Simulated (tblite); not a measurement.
# CH4FGaSe (SMILES C[Se][GaH][F]) at IPEA1-xTB

What is the vertical ionisation energy of CH4FGaSe at IPEA1-xTB? 

Program for the calculation: tblite 0.8.0.

### Step 1. Starting point

CH4FGaSe has 8 atoms, charge 0, and is taken as a singlet. SMILES: `C[Se][GaH][F]`. Geometry: relaxed at PBE0-D4/def2-TZVP. This is one conformer, not always the lowest.

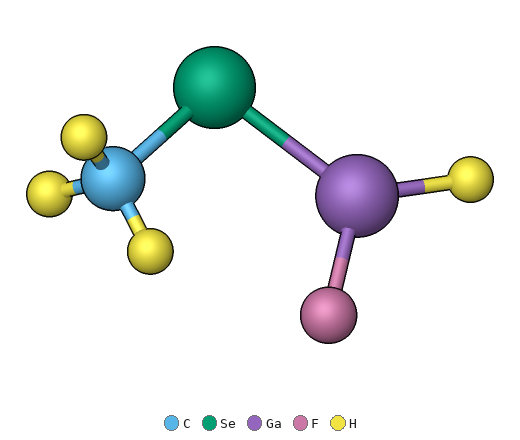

Viewed from a chosen angle; carbon blue, selenium teal, gallium purple, fluorine pink, hydrogen yellow.

### Step 2. Energy and forces at IPEA1-xTB

The input, script.py:

```python
import json
import numpy as np
from ase import Atoms
from tblite.ase import TBLite
from ase.units import Debye

system = Atoms(
    symbols=["C", "Se", "Ga", "F", "H", "H", "H", "H"],
    positions=[
        [0.666300, 1.215100, -0.335800],
        [-0.634300, 0.781800, 1.071500],
        [-0.930800, -1.437500, 0.570200],
        [0.041600, -1.955700, -0.807600],
        [0.238100, 1.999200, -0.955800],
        [0.875300, 0.331900, -0.934000],
        [1.574600, 1.568900, 0.146300],
        [-1.830700, -2.503800, 1.245200],
    ],
)
start = system.get_positions()

system.calc = TBLite(method="IPEA1-xTB", accuracy=0.1, spin_polarization=1.0, verbosity=0)
print(f"Energy: {system.get_potential_energy():.6f} eV")
print(f"Dipole: {np.linalg.norm(system.get_dipole_moment()) / Debye:.4f} D")
print("Charges:", np.round(system.get_charges(), 4))
print("Forces (eV/angstrom):")
for a, F in zip(system, system.get_forces()):
    print(f"{a.symbol:<2} {F[0]:11.6f} {F[1]:11.6f} {F[2]:11.6f}")
json.dump(dict(energy=system.get_potential_energy(), forces=system.get_forces().tolist(), dipole=system.get_dipole_moment().tolist(), charges=system.get_charges().tolist(),
               symbols=system.get_chemical_symbols(), start=start.tolist(), final=system.positions.tolist()), open("results.json", "w"))
```

Command:

```
$ python script.py
```

Log:

```text
Energy: -411.154820 eV
Dipole: 1.3742 D
Charges: [-0.0331 -0.0201  0.2591 -0.3164  0.0408  0.0419  0.0408 -0.013 ]
Forces (eV/angstrom):
C     0.403602    0.188602   -0.415731
Se   -0.190251   -0.377932    0.084604
Ga   -0.453577   -0.603483    0.314198
F    -0.305536    0.263903    0.472151
H     0.070886   -0.103981    0.057311
H     0.030337    0.235264    0.054434
H    -0.100044   -0.049568   -0.082116
H     0.544584    0.447195   -0.484851
```

Run time: 0.5 s. Hardware: 1 thread of Intel Xeon at 2.50GHz (Skylake/Cascade Lake), shared host.

### Step 3. The doublet cation at the same level

The input, job.py:

```python
# IPEA1-xTB energy and gradient
import json
import numpy as np
from tblite.interface import Calculator

symbols = ["C", "Se", "Ga", "F", "H", "H", "H", "H"]
numbers = np.array([6, 34, 31, 9, 1, 1, 1, 1])
positions = np.array([
    [0.666300, 1.215100, -0.335800],
    [-0.634300, 0.781800, 1.071500],
    [-0.930800, -1.437500, 0.570200],
    [0.041600, -1.955700, -0.807600],
    [0.238100, 1.999200, -0.955800],
    [0.875300, 0.331900, -0.934000],
    [1.574600, 1.568900, 0.146300],
    [-1.830700, -2.503800, 1.245200],
]) / 0.52917721  # angstrom to bohr

calculator = Calculator("IPEA1-xTB", numbers, positions, charge=1, uhf=1)
calculator.set("accuracy", 0.1)
calculator.add("spin-polarization", 1.0)
res = calculator.singlepoint()

print(f"E(total): {res.get('energy') * 27.211386:.8f} eV")
eps = np.atleast_2d(res.get("orbital-energies")) * 27.211386
occ = np.atleast_2d(res.get("orbital-occupations"))
filled = occ.sum(axis=0) if eps.shape[0] == 1 else occ[0]
homo = np.nonzero(filled > 0.5)[0].max()
print("  MO   occupation   energy/eV")
for i in range(max(0, homo - 4), min(eps.shape[1], homo + 5)):
    print(f"{i + 1:4d} {filled[i]:10.4f} {eps[0, i]:12.4f}")
mu = res.get("dipole") * 2.541746
print(f"|mu|: {np.linalg.norm(mu):.4f} D, components " + " ".join(f"{c:.4f}" for c in mu))
q = res.get("charges")
g = res.get("gradient")
print("atom     charge      dE/dx        dE/dy        dE/dz   (Eh/bohr)")
for i, s in enumerate(symbols):
    print(f"{s:<2}{i + 1:<3} {q[i]:9.4f} {g[i, 0]:12.7f} {g[i, 1]:12.7f} {g[i, 2]:12.7f}")
print(f"gradient norm {np.linalg.norm(g):.6f} Eh/bohr")
out = {k: np.asarray(res.get(k)).tolist() for k in ("energy", "gradient", "charges", "dipole", "orbital-energies", "orbital-occupations")}
out.update(symbols=symbols, positions=(positions * 0.529177210903).tolist())
json.dump(out, open("results.json", "w"))
```

Command:

```
$ python job.py
```

Log:

```text
------------------------------------------------------------
  cycle        total energy    energy error   density error
------------------------------------------------------------
      1     -14.28708828994  -1.4396943E+01   3.6233138E-01
      2     -14.37051385128  -8.3425561E-02   1.8199114E-01
      3     -14.43778318752  -6.7269336E-02   1.9777547E-01
      4     -14.56709266768  -1.2930948E-01   5.1561036E-02
      5     -14.57114178500  -4.0491173E-03   3.5823736E-02
      6     -14.57322786027  -2.0860753E-03   1.7966535E-02
      7     -14.57373245311  -5.0459284E-04   6.7415264E-03
      8     -14.57376950612  -3.7053008E-05   1.2437011E-03
      9     -14.57377674531  -7.2391927E-06   6.0022760E-04
     10     -14.57377761682  -8.7151162E-07   2.1483142E-04
     11     -14.57377764725  -3.0431506E-08   1.6111127E-04
     12     -14.57377771278  -6.5524803E-08   1.4688881E-05
     13     -14.57377771296  -1.7820589E-10   1.0227913E-05
     14     -14.57377771326  -3.0119907E-10   1.0117551E-06
------------------------------------------------------------

 total:                                   0.028 sec
E(total): -396.57269083 eV
  MO   occupation   energy/eV
   8     1.0000     -18.5805
   9     1.0000     -18.5306
  10     1.0000     -18.3429
  11     1.0000     -17.7381
  12     1.0000     -17.6928
  13     0.0000     -12.1768
  14     0.0000     -10.6755
  15     0.0000     -10.5759
  16     0.0000     -10.0609
|mu|: 4.9358 D, components -2.3494 2.2437 3.7159
atom     charge      dE/dx        dE/dy        dE/dz   (Eh/bohr)
C 1      0.0025   -0.0005017    0.0085689    0.0040269
Se2      0.3658   -0.0116918   -0.0287499    0.0029796
Ga3      0.4383    0.0140382    0.0558522    0.0046778
F 4     -0.2429    0.0080495   -0.0131248   -0.0148367
H 5      0.1309   -0.0003431   -0.0029403   -0.0029902
H 6      0.0962    0.0000734   -0.0035004   -0.0014747
H 7      0.1310    0.0017529   -0.0035916   -0.0012864
H 8      0.0781   -0.0113774   -0.0125142    0.0089038
gradient norm 0.072614 Eh/bohr
```

It took 0.37 s on 1 thread of Intel Xeon at 2.50GHz (Skylake/Cascade Lake), shared host.

### Step 4. Results

Level: IPEA1-xTB.

| quantity | value |
| --- | --- |
| singlet CH4FGaSe: total energy | -15.10966 Eh |
| singlet CH4FGaSe: dipole moment | 1.37 D |
| singlet CH4FGaSe: largest force on an atom | 0.855 eV/Å |
| doublet cation: total energy | -14.57378 Eh |
| doublet cation: HOMO energy (α spin) | -17.69 eV |
| doublet cation: LUMO energy (α spin) | -12.18 eV |
| doublet cation: largest force on an atom | 2.971 eV/Å |
| vertical ionisation energy (to the doublet cation) | 14.582 eV |

What this shows: The vertical ionisation energy comes to 14.58 eV (336 kcal/mol). The largest force (singlet CH4FGaSe) is 0.86 eV/Å: the shape isn't a stationary point for this species at this level. No empirical shift is applied, and without it xTB methods put this difference several eV too high. Mulliken charges (doublet cation) run from -0.24 on F4 to +0.44 on Ga3.
